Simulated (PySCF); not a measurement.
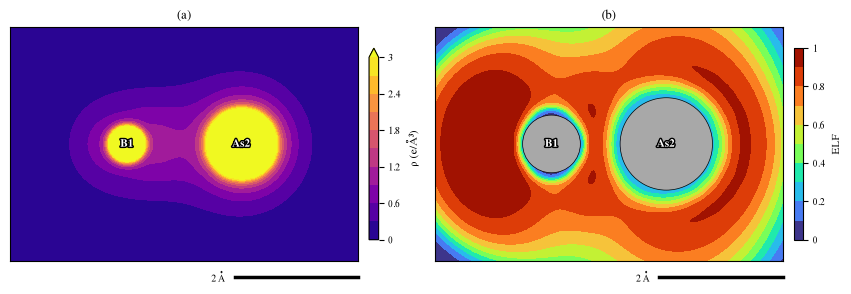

Figure. BAs (triplet). (a) electron density; (b) ELF on a plane that holds the molecular axis. Grey discs cover the atomic cores in the ELF map.

The calculation used PySCF, PBE0/6-31G(d,p), non-relativistic, at a bond length of 1.857 Å.

```xyz
2

B     0.0000    0.0000   -1.6191
As    0.0000    0.0000    0.2379
```

What does the map show?

Answer.
- Atoms in the plane: B and As.
- B–As (1.86 Å): the density is about 0.97 e/Å³ at the midpoint; the ELF peaks at about 0.85 between the atoms (localised, covalent bonding).
- The ELF also peaks beside As2 and B1, away from the bonds: non-bonding electrons, paired or unpaired.
